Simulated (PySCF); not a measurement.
C3H14N2Si3 (SMILES C=N[SiH2]N([SiH3])CC[SiH3])

```csv
atom,x (Å),y (Å),z (Å)
C,2.5314,1.4313,-1.5572
N,1.7848,1.2699,-0.5718
Si,1.8720,0.3144,0.8675
N,0.4967,-0.7446,0.8980
Si,0.5500,-2.4455,0.5832
C,-0.8023,-0.1019,0.8654
C,-1.3138,0.1318,-0.5515
Si,-2.9473,1.0905,-0.6011
H,3.5061,0.9520,-1.6903
H,2.2201,2.1002,-2.3580
H,3.0470,-0.5372,1.0413
H,1.7197,1.3202,1.9197
H,0.4561,-2.7833,-0.8467
H,1.8193,-2.9345,1.1129
H,-0.5953,-3.0284,1.2871
H,-1.5182,-0.7251,1.4127
H,-0.7276,0.8564,1.3865
H,-0.5412,0.6731,-1.1011
H,-1.4282,-0.8371,-1.0427
H,-2.7809,2.4108,0.0107
H,-3.9851,0.3542,0.1271
H,-3.3735,1.2519,-1.9939
```

Geometry: GFN2-xTB.

All numbers below come from PBE0/pcSseg-1, SCF density, gas phase, non-relativistic in PySCF 2.14.0.

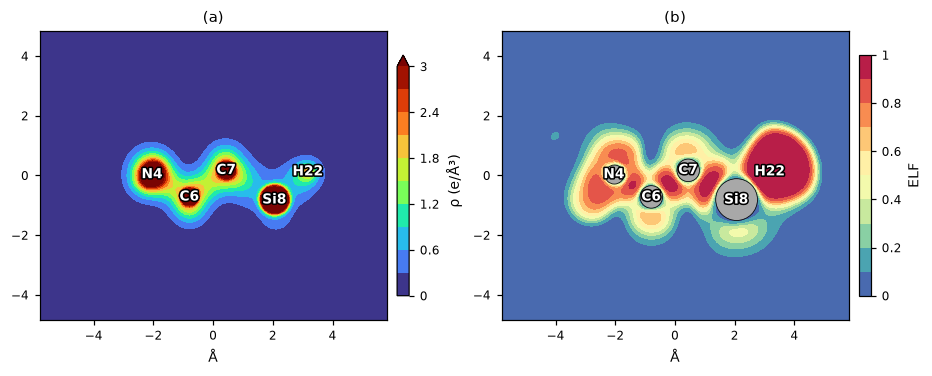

Figure 1. (a) total electron density; (b) electron localisation function on the plane of atoms C6, C7 and Si8. Grey discs cover the atomic cores in the ELF map.

> What does the map show?

Atoms in the plane: N, C, Si and H.
C–C (1.52 Å): ρ is about 1.6 e/Å³ halfway; the ELF peaks at about 0.95 between the atoms; a covalent bond.
C–Si (1.89 Å): ρ is about 0.92 e/Å³ halfway; the ELF peaks at about 0.95 between the atoms (localised, covalent bonding).
Si–H (1.47 Å): ρ at the midpoint is about 0.8 e/Å³; the ELF climbs to about 1 towards the hydrogen, as it does in any bond to H.
The ELF also peaks beside N4, away from the bonds: lone-pair regions.

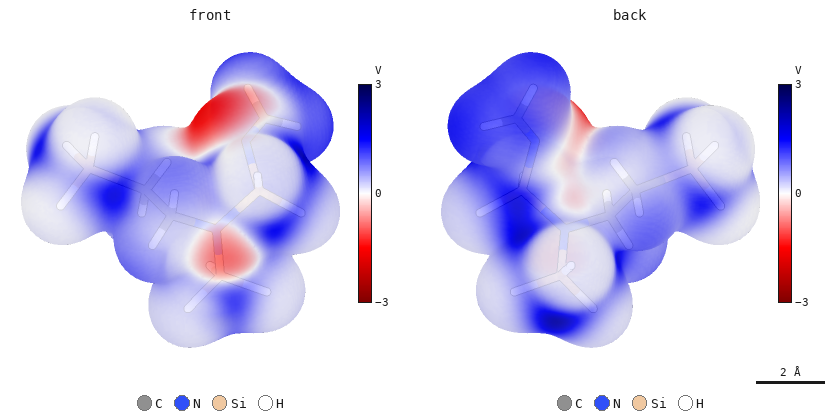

Figure 2. The molecular electrostatic potential painted on the density surface at 0.004 e/bohr³, seen from the front and from behind; the colour scale runs from red (negative) to blue (positive).

> Where is the surface potential most negative and most positive?

The most negative region (about −1.5 V) lies over N2, the most positive (about +2.0 V) over Si3 and Si5. N2 is a likely acceptor of a hydrogen bond.

Run time: the PBE0/pcSseg-1 NMR shielding run behind this (22 atoms in its input) took 70 s (wall time) on one thread of Arm Neoverse V1, with a peak memory of 1.1 GiB. The host was shared, so the time is rough.
